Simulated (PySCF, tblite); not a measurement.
# C8H10OS: changes of charge, part 2 of 3

tblite 0.8.0 and PySCF 2.14.0. Atoms count from 0.

## 7. Relaxing the molecule with GFN2-xTB

This step treats C₈H₁₀OS+ (doublet), labelled `CO[C]1C=CC=C/C1=[S+]/C` (the label fixes atoms and charge, not where charge and spin sit).

Job settings and geometry (Å):

```
{"job": {"kind": "relax", "xc": "GFN2-xTB", "basis": "xTB"}, "charge": 1, "multiplicity": 2}
C     -2.120100    -1.196100    -1.152600
O     -0.909700    -1.144900    -0.516300
C     -0.437500     0.008800     0.007800
C     -1.140700     1.243300    -0.154400
C     -0.623300     2.391900     0.440800
C      0.572300     2.370000     1.116600
C      1.276300     1.172700     1.235600
C      0.788600    -0.005100     0.701200
S      1.653900    -1.537200     0.978000
C      2.022300    -2.059900    -0.703100
H     -2.965100    -0.869900    -0.492200
H     -2.314300    -2.241000    -1.438200
H     -2.152400    -0.558500    -2.038200
H     -2.078600     1.267600    -0.679900
H     -1.179500     3.348700     0.316700
H      0.983400     3.286400     1.586300
H      2.231900     1.129500     1.778200
H      1.109000    -2.254200    -1.282700
H      2.654400    -1.306000    -1.212000
H      2.606500    -2.991900    -0.604400
```

Output:

```text
step      E/eV     max force
  0    -790.71101    1.892
  1    -790.85821    0.925
  2    -790.88307    0.460
  3    -790.90227    0.314
  4    -790.91129    0.215
  5    -790.91610    0.186
  6    -790.91930    0.170
  7    -790.92334    0.146
  8    -790.92685    0.145
  9    -790.92987    0.146
 10    -790.93281    0.152
 11    -790.93635    0.176
 12    -790.94064    0.185
 13    -790.94508    0.146
 14    -790.94866    0.136
 15    -790.95145    0.123
 16    -790.95389    0.113
 17    -790.95605    0.122
 18    -790.95807    0.117
 19    -790.96030    0.114
 20    -790.96302    0.128
 21    -790.96630    0.142
 22    -790.97023    0.147
 23    -790.97498    0.141
 24    -790.98027    0.166
 25    -790.98479    0.133
 26    -790.98760    0.125
 27    -790.98934    0.121
 28    -790.99085    0.106
 29    -790.99230    0.081
 30    -790.99355    0.079
 31    -790.99473    0.103
 32    -790.99612    0.115
 33    -790.99835    0.106
 34    -791.00026    0.093
 35    -791.00187    0.088
 36    -791.00325    0.083
 37    -791.00466    0.089
 38    -791.00585    0.067
 39    -791.00667    0.058
 40    -791.00731    0.055
 41    -791.00806    0.064
 42    -791.00903    0.084
 43    -791.01010    0.077
 44    -791.01103    0.073
 45    -791.01185    0.090
 46    -791.01278    0.098
 47    -791.01436    0.136
 48    -791.01708    0.133
 49    -791.02026    0.153
 50    -791.02367    0.138
 51    -791.02737    0.134
 52    -791.02948    0.250
 53    -791.03255    0.144
 54    -791.03522    0.123
 55    -791.04026    0.144
 56    -791.04234    0.136
 57    -791.04550    0.113
 58    -791.04759    0.111
 59    -791.04930    0.124
 60    -791.05180    0.113
 61    -791.05409    0.153
 62    -791.05634    0.140
 63    -791.05791    0.100
 64    -791.05982    0.095
 65    -791.06151    0.097
 66    -791.06371    0.121
 67    -791.06649    0.186
 68    -791.06754    0.236
 69    -791.07261    0.208
 70    -791.07559    0.151
 71    -791.08054    0.162
 72    -791.08351    0.157
 73    -791.09024    0.171
 74    -791.09465    0.174
 75    -791.09790    0.110
 76    -791.09748    0.199
 77    -791.09991    0.080
 78    -791.10040    0.062
 79    -791.10099    0.039
 80    -791.10140    0.038
 81    -791.10173    0.046
 82    -791.10199    0.046
 83    -791.10218    0.044
 84    -791.10237    0.038
 85    -791.10263    0.042
 86    -791.10296    0.041
 87    -791.10330    0.038
 88    -791.10356    0.033
 89    -791.10373    0.024
 90    -791.10387    0.024
 91    -791.10401    0.025
 92    -791.10416    0.025
 93    -791.10430    0.026
 94    -791.10444    0.030
 95    -791.10461    0.033
 96    -791.10481    0.028
 97    -791.10503    0.030
 98    -791.10524    0.031
 99    -791.10545    0.034
100    -791.10569    0.032
101    -791.10593    0.032
102    -791.10608    0.026
103    -791.10617    0.020
104    -791.10622    0.016
105    -791.10630    0.025
106    -791.10641    0.031
107    -791.10654    0.027
108    -791.10665    0.023
109    -791.10675    0.026
110    -791.10691    0.033
111    -791.10714    0.042
112    -791.10743    0.042
113    -791.10766    0.036
114    -791.10781    0.022
115    -791.10792    0.025
116    -791.10807    0.033
117    -791.10827    0.031
118    -791.10845    0.026
119    -791.10858    0.025
120    -791.10867    0.017
121    -791.10875    0.017
122    -791.10880    0.016
123    -791.10883    0.012
124    -791.10886    0.015
125    -791.10889    0.015
126    -791.10892    0.015
127    -791.10895    0.013
128    -791.10898    0.012
129    -791.10902    0.014
130    -791.10906    0.016
131    -791.10909    0.013
132    -791.10913    0.016
133    -791.10918    0.018
134    -791.10927    0.025
135    -791.10937    0.027
136    -791.10946    0.019
137    -791.10954    0.015
138    -791.10958    0.013
139    -791.10962    0.010
```

Step by step: (not every step is listed)

| step | energy from step 0 (eV) | largest force (eV/Å) |
| --- | --- | --- |
| 0 | 0.0000 | 1.8924 |
| 1 | -0.1472 | 0.9254 |
| 2 | -0.1721 | 0.4602 |
| 3 | -0.1913 | 0.3136 |
| 4 | -0.2003 | 0.2153 |
| 5 | -0.2051 | 0.1858 |
| 6 | -0.2083 | 0.1704 |
| 7 | -0.2123 | 0.1459 |
| 8 | -0.2158 | 0.1450 |
| 20 | -0.2520 | 0.1276 |
| 32 | -0.2851 | 0.1150 |
| 44 | -0.3000 | 0.0727 |
| 56 | -0.3313 | 0.1355 |
| 68 | -0.3565 | 0.2359 |
| 80 | -0.3904 | 0.0381 |
| 92 | -0.3931 | 0.0253 |
| 104 | -0.3952 | 0.0162 |
| 116 | -0.3971 | 0.0328 |
| 128 | -0.3980 | 0.0119 |
| 134 | -0.3983 | 0.0249 |
| 135 | -0.3984 | 0.0269 |
| 136 | -0.3985 | 0.0193 |
| 137 | -0.3985 | 0.0154 |
| 138 | -0.3986 | 0.0127 |
| 139 | -0.3986 | 0.0099 |

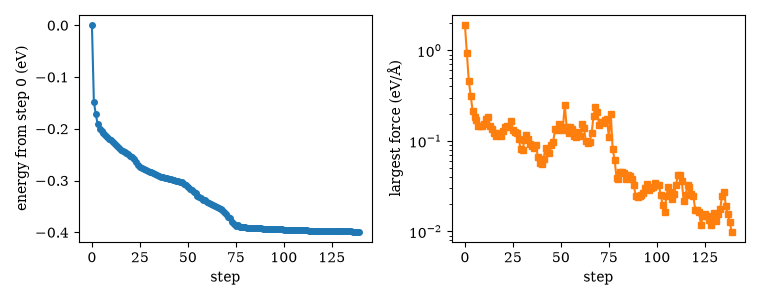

Energy and force, step by step.

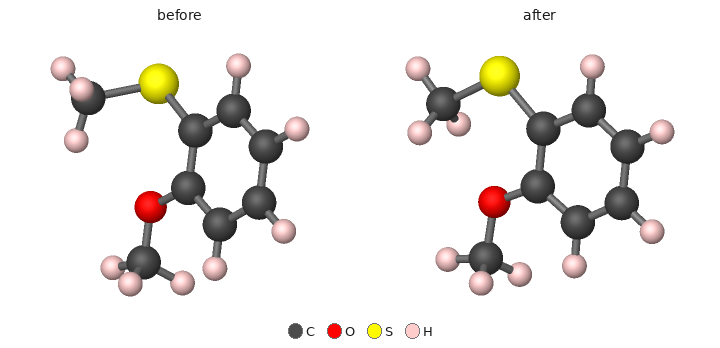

Before and after, at one scale.

Close pairs (by a distance rule), those that changed most:

| bond | before (Å) | after (Å) | change (Å) |
| --- | --- | --- | --- |
| C0–O1 | 1.368 | 1.417 | +0.049 |
| C7–S8 | 1.781 | 1.734 | -0.048 |
| C4–H14 | 1.114 | 1.079 | -0.035 |
| C5–H15 | 1.109 | 1.078 | -0.031 |
| C2–C3 | 1.430 | 1.400 | -0.030 |
| C0–H10 | 1.121 | 1.092 | -0.029 |
| C4–C5 | 1.374 | 1.401 | +0.028 |
| C6–C7 | 1.382 | 1.407 | +0.025 |

The end geometry stands in the next job.

## 8. Infrared spectrum with GFN2-xTB

Job settings and geometry (Å):

```
{"job": {"kind": "ir", "xc": "GFN2-xTB", "basis": "xTB"}, "charge": 1, "multiplicity": 2}
C     -1.845265    -1.104088    -1.455755
O     -0.584867    -0.950251    -0.826792
C     -0.288997     0.160910    -0.157284
C     -1.155982     1.250195    -0.013066
C     -0.779979     2.367896     0.697714
C      0.484330     2.442786     1.297456
C      1.355753     1.392676     1.171775
C      1.002243     0.236970     0.451441
S      2.251138    -0.964760     0.415278
C      1.697209    -2.395462    -0.523059
H     -2.657078    -1.077713    -0.725310
H     -1.816061    -2.083313    -1.930206
H     -2.007832    -0.335578    -2.214898
H     -2.134607     1.214680    -0.462760
H     -1.467293     3.193773     0.793344
H      0.767301     3.322623     1.851585
H      2.334899     1.430738     1.623396
H      0.821626    -2.838304    -0.056940
H      1.472562    -2.113431    -1.547571
H      2.528237    -3.096339    -0.501116
```

Output:

```text
mode    cm-1     km/mol
  1      43.8      2.25
  2     108.0      0.30
  3     128.8      5.47
  4     176.4      1.48
  5     205.8      0.36
  6     224.5      0.62
  7     240.4      1.55
  8     253.2      0.63
  9     283.2      0.00
 10     384.7      4.54
 11     417.1      0.08
 12     461.6      0.02
 13     471.8      0.04
 14     566.2      4.67
 15     674.7     10.83
 16     675.1      1.21
 17     742.9     24.21
 18     766.9     59.46
 19     799.5     17.56
 20     865.0      0.36
 21     894.0      4.08
 22     914.9      1.18
 23     921.9      0.04
 24     940.6      1.94
 25    1011.3      2.21
 26    1055.7     12.71
 27    1077.0      2.96
 28    1091.0      0.73
 29    1128.6      6.98
 30    1155.2      4.39
 31    1170.7      3.90
 32    1221.2     16.53
 33    1270.3     82.62
 34    1308.1     15.54
 35    1325.8      4.45
 36    1378.9     19.48
 37    1391.7     15.39
 38    1393.0     11.92
 39    1399.2     17.69
 40    1423.0    200.51
 41    1442.0     17.93
 42    1448.0      7.82
 43    1515.1     55.19
 44    1551.7     34.56
 45    2974.4      2.60
 46    2979.8      0.73
 47    3037.5     19.43
 48    3041.5      0.28
 49    3043.6      4.06
 50    3050.2      4.42
 51    3102.4      0.47
 52    3107.7      0.20
 53    3122.3      1.63
 54    3125.3      1.13
ZPE 409.741  H(298)-E 439.882  G(298)-E 314.810 kJ/mol  S 419.49 J/(mol K)
```

The strongest bands and the atoms that carry them (share of the mass-weighted mode):

| cm⁻¹ | km/mol | atoms |
| --- | --- | --- |
| 743 | 24.2 | C9 52 %, S8 35 % |
| 767 | 59.5 | H15 25 %, H14 22 %, H13 16 %, H16 13 % |
| 1270 | 82.6 | C2 29 %, O1 20 %, H14 19 % |
| 1379 | 19.5 | C6 18 %, C7 13 %, H15 12 % |
| 1423 | 200.5 | C2 24 %, C3 18 % |
| 1515 | 55.2 | C4 38 %, C5 21 %, C2 14 % |
| 1552 | 34.6 | C6 27 %, C5 27 %, C3 21 %, C4 13 % |
| 3038 | 19.4 | H17 49 %, H18 27 %, H19 21 % |

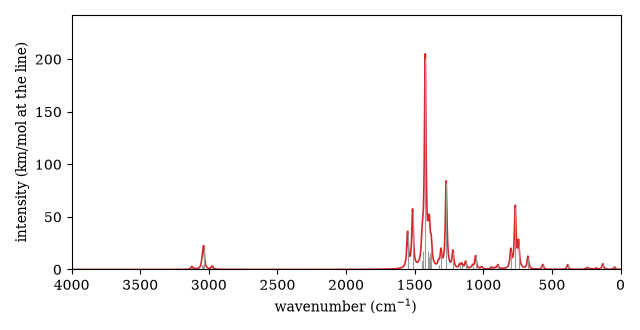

The infrared spectrum from these modes, unscaled. Lines are broadened to a width of 14 cm⁻¹ (Lorentzian).

## 9. Optimising the geometry at PBE0-D3(BJ)/def2-SVP

This step treats C₈H₁₀OS+ (doublet), labelled `CO[C]1C=CC=C/C1=[S+]/C` (the label fixes atoms and charge, not where charge and spin sit).

Settings changed since step 8:

```diff
@@ -1,2 +1,2 @@
-{"job": {"kind": "ir", "xc": "GFN2-xTB", "basis": "xTB"}, "charge": 1, "multiplicity": 2}
+{"job": {"xc": "PBE0", "basis": "def2-SVP", "d3": "d3bj", "grid": 1, "kind": "geom"}, "charge": 1, "multiplicity": 2}
 C     -1.845265    -1.104088    -1.455755
```

Output:

```text
step   0  E = -783.02775015  max force = 0.016548
step   1  E = -783.02982165  max force = 0.003004
step   2  E = -783.02812140  max force = 0.004539
step   3  E = -783.02955381  max force = 0.002196
step   4  E = -783.02984286  max force = 0.000987
step   5  E = -783.02987729  max force = 0.002076
step   6  E = -783.02988118  max force = 0.001666
step   7  E = -783.02989679  max force = 0.000103
step   8  E = -783.02989902  max force = 0.000110
optimisation converged
```

Wall time 4.8 min (1 thread of Intel Xeon Platinum 8488C, shared host); peak memory 0.99 GiB.

Step by step: (the energy doesn't fall at every step)

| step | energy from step 0 (eV) | largest force component (eV/Å) |
| --- | --- | --- |
| 0 | 0.0000 | 0.8509 |
| 1 | -0.0564 | 0.1545 |
| 2 | -0.0101 | 0.2334 |
| 3 | -0.0491 | 0.1129 |
| 4 | -0.0569 | 0.0508 |
| 5 | -0.0579 | 0.1068 |
| 6 | -0.0580 | 0.0857 |
| 7 | -0.0584 | 0.0053 |
| 8 | -0.0585 | 0.0057 |

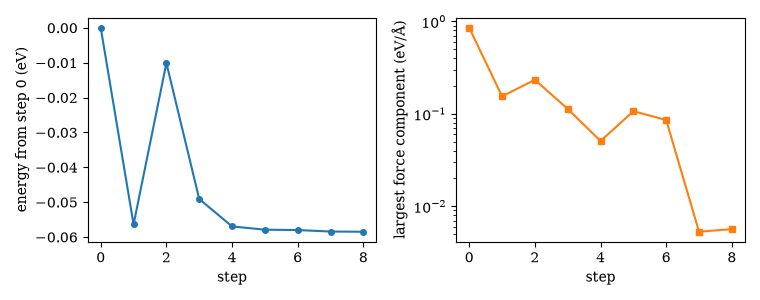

Energy and largest force along the relaxation.

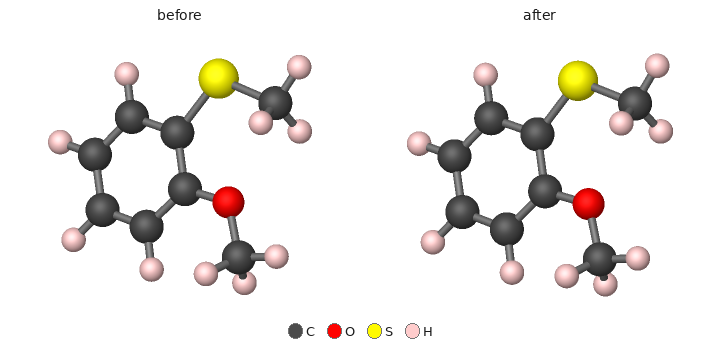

Before and after, at one scale.

Distances of close pairs at the start and the end, largest changes first:

| bond | before (Å) | after (Å) | change (Å) |
| --- | --- | --- | --- |
| C7–S8 | 1.734 | 1.708 | -0.025 |
| C6–C7 | 1.407 | 1.422 | +0.015 |
| O1–C2 | 1.331 | 1.315 | -0.015 |
| C6–H16 | 1.079 | 1.093 | +0.014 |
| C4–H14 | 1.079 | 1.092 | +0.014 |
| C5–H15 | 1.078 | 1.091 | +0.014 |
| C4–C5 | 1.401 | 1.414 | +0.013 |
| C2–C7 | 1.430 | 1.442 | +0.013 |

The next job starts from the end point, and lists it.

| at the end point | value |
| --- | --- |
| point group (found at 0.08 Å tolerance) | Cs |
| rotational constants (GHz, main isotopes) | 1.496, 1.126, 0.648 |
| ⟨S²⟩ | 0.762 |

## 10. Single point (C8H10OS): wB97X-D3(BJ)/ma-def2-SVP

Geometry: PBE0-D3(BJ)/def2-SVP, that of another charge or spin state.

Job settings and geometry (Å):

```
{"job": {"kind": "sp", "xc": "wB97X", "basis": "ma-def2-SVP", "d3": "d3bj", "grid": 2}, "charge": 0, "multiplicity": 1}
C     -1.837800    -1.093935    -1.489765
O     -0.580396    -0.933152    -0.842082
C     -0.302451     0.161466    -0.167548
C     -1.183213     1.242743    -0.022519
C     -0.800380     2.357753     0.703565
C      0.473725     2.438634     1.312098
C      1.354498     1.393878     1.187781
C      0.998309     0.229924     0.451964
S      2.229316    -0.954121     0.423754
C      1.717547    -2.398742    -0.504689
H     -2.656256    -1.068016    -0.754898
H     -1.804626    -2.077281    -1.970577
H     -1.981908    -0.313292    -2.251519
H     -2.170698     1.208382    -0.481517
H     -1.499144     3.191253     0.806220
H      0.754213     3.328002     1.878729
H      2.342212     1.440323     1.653593
H      0.836853    -2.866082    -0.046100
H      1.512362    -2.139725    -1.551059
H      2.584310    -3.070914    -0.439979
```

Output:

```text
coarse grid: 17600 points
cycle   1  E = -783.8882864357  dE =  2.080e+00  |g| = 5.339e-01  |ddm| = 1.038e+01
cycle   2  E = -783.9201080650  dE = -3.182e-02  |g| = 4.691e-01  |ddm| = 7.026e+00
cycle   3  E = -783.9606970018  dE = -4.059e-02  |g| = 6.797e-02  |ddm| = 1.177e+00
cycle   4  E = -783.9617547010  dE = -1.058e-03  |g| = 2.569e-02  |ddm| = 5.074e-01
cycle   5  E = -783.9619230327  dE = -1.683e-04  |g| = 7.127e-03  |ddm| = 3.338e-01
cycle   6  E = -783.9619375589  dE = -1.453e-05  |g| = 2.016e-03  |ddm| = 5.426e-02
cycle   7  E = -783.9619391194  dE = -1.561e-06  |g| = 8.983e-04  |ddm| = 3.200e-02
final grid: 166344 points
cycle   8  E = -784.0562416626  dE = -2.739e-05  |g| = 5.225e-03  |ddm| = 1.842e-01
cycle   9  E = -784.0562417332  dE = -7.052e-08  |g| = 5.536e-03  |ddm| = 2.722e-02
cycle  10  E = -784.0562472290  dE = -5.496e-06  |g| = 3.863e-04  |ddm| = 9.977e-03
cycle  11  E = -784.0562472647  dE = -3.571e-08  |g| = 1.904e-04  |ddm| = 3.001e-03
cycle  12  E = -784.0562472756  dE = -1.084e-08  |g| = 4.192e-05  |ddm| = 1.810e-03
cycle  13  E = -784.0562472763  dE = -7.140e-10  |g| = 1.840e-05  |ddm| = 2.193e-04
converged SCF energy = -784.0562472763
```

It took 27 s on 1 thread of Intel Xeon Platinum 8488C, shared host; peak memory 1.1 GiB.

## 11. Single point (C₈H₁₀OS+ (doublet), CO[C]1C=CC=C/C1=[S+]/C): wB97X-D3(BJ)/ma-def2-SVP

Geometry: PBE0-D3(BJ)/def2-SVP.

Settings changed since step 10:

```diff
@@ -1,2 +1,2 @@
-{"job": {"kind": "sp", "xc": "wB97X", "basis": "ma-def2-SVP", "d3": "d3bj", "grid": 2}, "charge": 0, "multiplicity": 1}
+{"job": {"kind": "sp", "xc": "wB97X", "basis": "ma-def2-SVP", "d3": "d3bj", "grid": 2}, "charge": 1, "multiplicity": 2}
 C     -1.837800    -1.093935    -1.489765
```

Output:

```text
final grid: 166344 points
cycle   1  E = -783.7758489376  dE = -1.997e-02  |g| = 1.449e-01  |ddm| = 1.807e+00
cycle   2  E = -783.7787573919  dE = -2.908e-03  |g| = 1.300e-01  |ddm| = 1.852e+00
cycle   3  E = -783.7874113790  dE = -8.654e-03  |g| = 2.055e-02  |ddm| = 7.055e-01
cycle   4  E = -783.7876973179  dE = -2.859e-04  |g| = 5.893e-03  |ddm| = 1.011e-01
cycle   5  E = -783.7878000111  dE = -1.027e-04  |g| = 3.643e-03  |ddm| = 9.233e-02
cycle   6  E = -783.7878245967  dE = -2.459e-05  |g| = 1.700e-03  |ddm| = 2.929e-02
cycle   7  E = -783.7878345892  dE = -9.992e-06  |g| = 1.124e-03  |ddm| = 1.537e-02
cycle   8  E = -783.7878384560  dE = -3.867e-06  |g| = 6.212e-04  |ddm| = 5.674e-03
cycle   9  E = -783.7878406723  dE = -2.216e-06  |g| = 3.433e-04  |ddm| = 6.187e-03
cycle  10  E = -783.7878412427  dE = -5.704e-07  |g| = 2.078e-04  |ddm| = 2.805e-03
cycle  11  E = -783.7878414936  dE = -2.508e-07  |g| = 1.098e-04  |ddm| = 2.297e-03
cycle  12  E = -783.7878415672  dE = -7.366e-08  |g| = 6.811e-05  |ddm| = 1.387e-03
cycle  13  E = -783.7878416048  dE = -3.755e-08  |g| = 5.148e-05  |ddm| = 6.939e-04
cycle  14  E = -783.7878416222  dE = -1.738e-08  |g| = 2.743e-05  |ddm| = 4.646e-04
cycle  15  E = -783.7878416281  dE = -5.912e-09  |g| = 1.645e-05  |ddm| = 3.262e-04
converged SCF energy = -783.7878416281
```

It took 76 s on 1 thread of Intel Xeon Platinum 8488C, shared host; peak memory 1.4 GiB.

## 12. Single point (C8H10OS): wB97X-D3(BJ)/ma-def2-SVP in dichloromethane

Geometry: PBE0-D3(BJ)/def2-SVP.

Job settings and geometry (Å):

```
{"job": {"kind": "sp", "xc": "wB97X", "basis": "ma-def2-SVP", "d3": "d3bj", "grid": 2, "solvent": "dichloromethane"}, "charge": 0, "multiplicity": 1}
C     -2.136367    -1.189966    -1.147277
O     -0.898988    -1.153512    -0.493319
C     -0.454941     0.016430     0.004563
C     -1.138229     1.228660    -0.133773
C     -0.620076     2.395695     0.429508
C      0.583311     2.371687     1.125393
C      1.275842     1.166898     1.246626
C      0.777154    -0.014106     0.696165
S      1.644880    -1.530350     0.979232
C      2.031634    -2.057193    -0.708398
H     -2.958149    -0.865927    -0.485286
H     -2.305828    -2.234299    -1.438110
H     -2.141273    -0.560876    -2.054820
H     -2.086018     1.269488    -0.670983
H     -1.172027     3.331776     0.316148
H      0.989767     3.284457     1.565296
H      2.230684     1.123285     1.775237
H      1.112567    -2.242796    -1.279205
H      2.656511    -1.311905    -1.220417
H      2.597181    -2.994797    -0.613277
```

Output:

```text
final grid: 166344 points
cycle   1  E = -784.0766708093  dE = -9.273e-04  |g| = 1.668e-02  |ddm| = 1.578e+00
cycle   2  E = -784.0767622951  dE = -9.149e-05  |g| = 1.170e-02  |ddm| = 5.970e-01
cycle   3  E = -784.0767989661  dE = -3.667e-05  |g| = 3.334e-03  |ddm| = 6.479e-02
cycle   4  E = -784.0768047286  dE = -5.763e-06  |g| = 1.299e-03  |ddm| = 9.582e-02
cycle   5  E = -784.0768056477  dE = -9.191e-07  |g| = 3.435e-04  |ddm| = 3.292e-02
cycle   6  E = -784.0768057083  dE = -6.061e-08  |g| = 1.627e-04  |ddm| = 3.819e-03
cycle   7  E = -784.0768057253  dE = -1.698e-08  |g| = 5.129e-05  |ddm| = 2.537e-03
cycle   8  E = -784.0768057284  dE = -3.101e-09  |g| = 2.737e-05  |ddm| = 7.148e-04
converged SCF energy = -784.0768057284
```

It took 33 s on 1 thread of Intel Xeon Platinum 8488C, shared host; peak memory 1.4 GiB.

## 13. Single point (C₈H₁₀OS+ (doublet), CO[C]1C=CC=C/C1=[S+]/C): wB97X-D3(BJ)/ma-def2-SVP in dichloromethane

Geometry: PBE0-D3(BJ)/def2-SVP.

Job settings and geometry (Å):

```
{"job": {"kind": "sp", "xc": "wB97X", "basis": "ma-def2-SVP", "d3": "d3bj", "grid": 2, "solvent": "dichloromethane"}, "charge": 1, "multiplicity": 2}
C     -1.837800    -1.093935    -1.489765
O     -0.580396    -0.933152    -0.842082
C     -0.302451     0.161466    -0.167548
C     -1.183213     1.242743    -0.022519
C     -0.800380     2.357753     0.703565
C      0.473725     2.438634     1.312098
C      1.354498     1.393878     1.187781
C      0.998309     0.229924     0.451964
S      2.229316    -0.954121     0.423754
C      1.717547    -2.398742    -0.504689
H     -2.656256    -1.068016    -0.754898
H     -1.804626    -2.077281    -1.970577
H     -1.981908    -0.313292    -2.251519
H     -2.170698     1.208382    -0.481517
H     -1.499144     3.191253     0.806220
H      0.754213     3.328002     1.878729
H      2.342212     1.440323     1.653593
H      0.836853    -2.866082    -0.046100
H      1.512362    -2.139725    -1.551059
H      2.584310    -3.070914    -0.439979
```

Output:

```text
final grid: 166344 points
cycle   1  E = -783.8559758553  dE = -2.900e-04  |g| = 9.479e-03  |ddm| = 7.312e-01
cycle   2  E = -783.8560008691  dE = -2.501e-05  |g| = 8.067e-03  |ddm| = 1.986e-01
cycle   3  E = -783.8560355960  dE = -3.473e-05  |g| = 1.455e-03  |ddm| = 3.867e-02
cycle   4  E = -783.8560378526  dE = -2.257e-06  |g| = 7.396e-04  |ddm| = 1.618e-02
cycle   5  E = -783.8560385867  dE = -7.342e-07  |g| = 3.137e-04  |ddm| = 7.498e-03
cycle   6  E = -783.8560388569  dE = -2.702e-07  |g| = 1.854e-04  |ddm| = 2.387e-03
cycle   7  E = -783.8560390379  dE = -1.809e-07  |g| = 1.156e-04  |ddm| = 1.727e-03
cycle   8  E = -783.8560391057  dE = -6.781e-08  |g| = 5.703e-05  |ddm| = 9.616e-04
cycle   9  E = -783.8560391276  dE = -2.196e-08  |g| = 3.969e-05  |ddm| = 5.939e-04
cycle  10  E = -783.8560391357  dE = -8.099e-09  |g| = 2.612e-05  |ddm| = 2.967e-04
converged SCF energy = -783.8560391357
```

Run time: 57 s. Hardware: 1 thread of Intel Xeon Platinum 8488C, shared host; peak memory 1.4 GiB.

(Part 2 of 3 ends here.)
